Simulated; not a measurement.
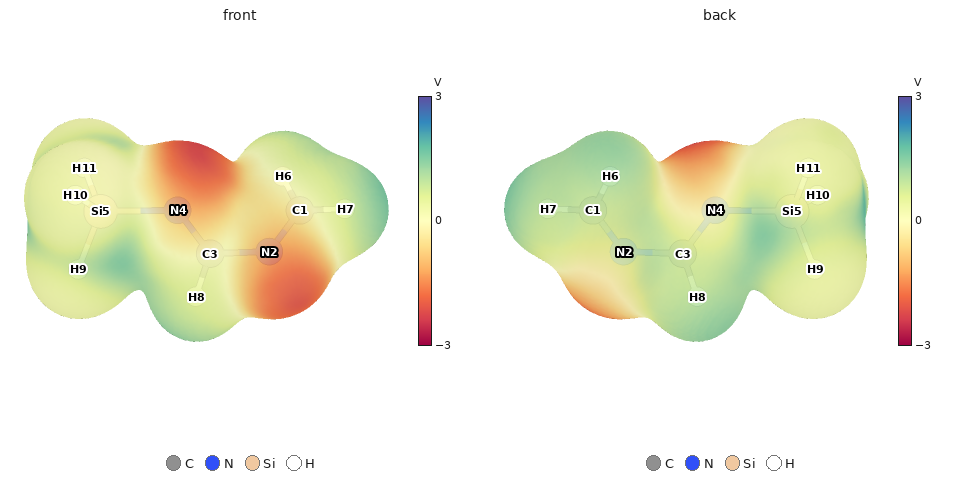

Figure 1: C2H6N2Si (SMILES C=NC=N[SiH3]). The electrostatic potential painted on the density surface at 0.004 e/bohr³, seen from the front and from behind; red is negative and blue positive.

Computed with RKS PBE0-D4/6-31G.

```xyz
11

C    -1.5352    1.8005   -0.8734
N    -0.9102    0.8611   -1.4733
C    -0.2790   -0.1710   -0.7625
N     0.4585    0.0470    0.2598
Si    1.4013   -1.2176    1.1395
H    -1.6743    1.8207    0.2119
H    -1.9452    2.6202   -1.4569
H    -0.4499   -1.1512   -1.2233
H     1.1775   -2.6037    0.5723
H     2.8585   -0.8745    1.0534
H     0.9633   -1.1884    2.5733
```

Where is the surface potential most negative and most positive?

Answer. The most negative region (about −2.3 V, or −53 kcal/mol for a unit charge) lies over N4, the most positive (about +1.7 V, or +39 kcal/mol for a unit charge) over Si5. N4 is a likely acceptor of a hydrogen bond.

Cost: the PBE0-D4/6-31G relaxation behind this (11 atoms in its input) took 62 s on one thread (processor not recorded). Launch command: `dft run input.yaml --threads 1 --pin off --max-ram 2048MiB --backend cpu --events-out ev --progress --plain --runs-dir out`. The program was a development build.
